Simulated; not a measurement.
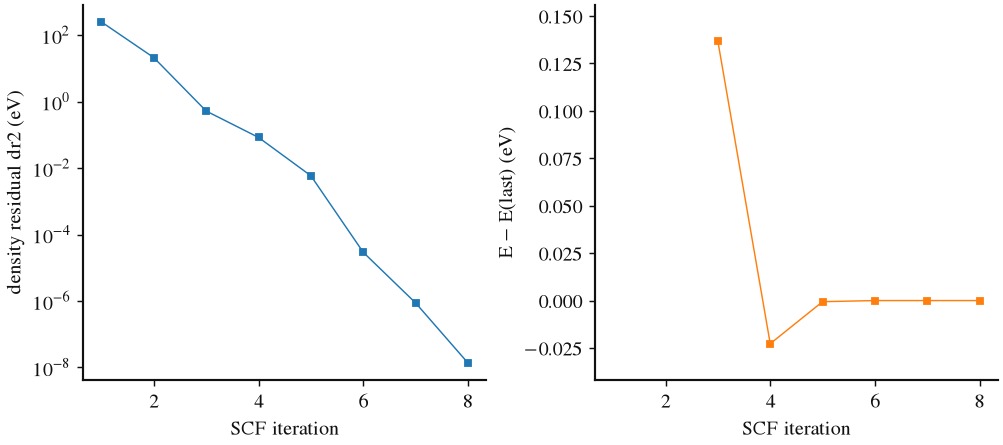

The plot shows the SCF iterations of a calculation: density residual dr2, Harris–Foulkes energy less its last value. The first two energies lie far off the scale and aren't drawn.

AcAs (2 atoms in the cell), run with an electronic-structure code.

```
crystal:
  lattice:
    - [0.0, 3.5215233881, 3.5215233881]
    - [3.5215233881, 0.0, 3.5215233881]
    - [3.5215233881, 3.5215233881, 0.0]
  atoms:
    - { symbol: Ac, position: [0.0, 0.0, 0.0] }
    - { symbol: As, position: [0.25, 0.25, 0.25] }
basis:
  ecutwfc: "120 eV"
  ecutrho_ratio: 5
kpoints:
  mp_grid: { grid: [6, 6, 6] }
hamiltonian:
  xc: r2scan
scf:
  occupations: { method: gaussian, width: 0.05 }
  max_iter: 75
output:
  forces: true
  stress: true
```

Run as:
```bash
dft run input.yaml --threads 2 --pin off --max-ram 3072MiB --backend cpu --events-out ev --progress --plain --runs-dir out
```

> Was self-consistency reached?

The run converged; it took 8 iterations. The residual falls at every step.

> Read the residual at the first and at the last step drawn.

It starts near 200 and ends near 10⁻⁸ eV.

> Is anything amiss with this input?

The input holds a fault (a cutoff far too low). The SCF closed all the same, which doesn't make the results meaningful for the real system.

Timing: the run behind this (2 atoms in its input) needed 0.86 s on 2 threads of Arm Neoverse V2, with a peak memory of 0.3 GiB. The host was shared with other jobs. The program was a development build.
